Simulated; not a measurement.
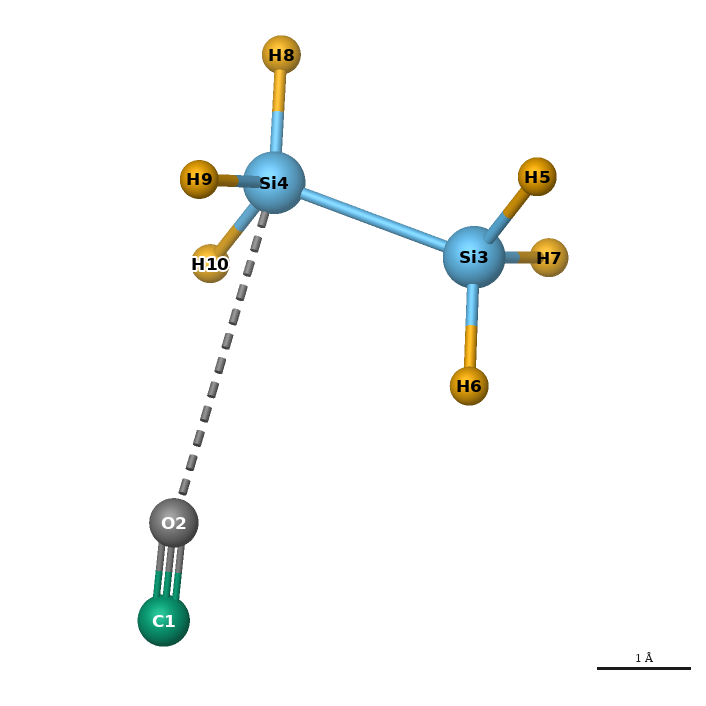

Two molecules or ions; the broken line marks their closest contact (measured against van der Waals radii). Geometry: a pair of rigid molecules at a changed separation. Program: an electronic-structure code.

> Which two species are they?

CO and Si2H6 (`[C-]#[O+].[SiH3][SiH3]`).

> How long is the contact?

O2···Si4 is 4.04 Å.

Give the counterpoise-corrected interaction energy (kcal/mol, monomers kept as in the pair) with RHF-CCSD(T) (frozen core)/def2-TZVPPD; B3LYP-D4/def2-TZVPPD; r2SCAN-D4/def2-TZVPPD; PBE-D4/def2-TZVPPD.

```csv
level,interaction energy (kcal/mol)
RHF-CCSD(T) (frozen core)/def2-TZVPPD,−0.5
B3LYP-D4/def2-TZVPPD,−0.3
r2SCAN-D4/def2-TZVPPD,−0.5
PBE-D4/def2-TZVPPD,−0.6
```

Time and hardware: 12 timed runs behind this (inputs of 2 to 10 atoms) needed 1.4 s to 2 min of wall time each (median 2.8 s), on 4 threads of Arm Neoverse V2. The hosts were shared with other jobs. The program was a development build.
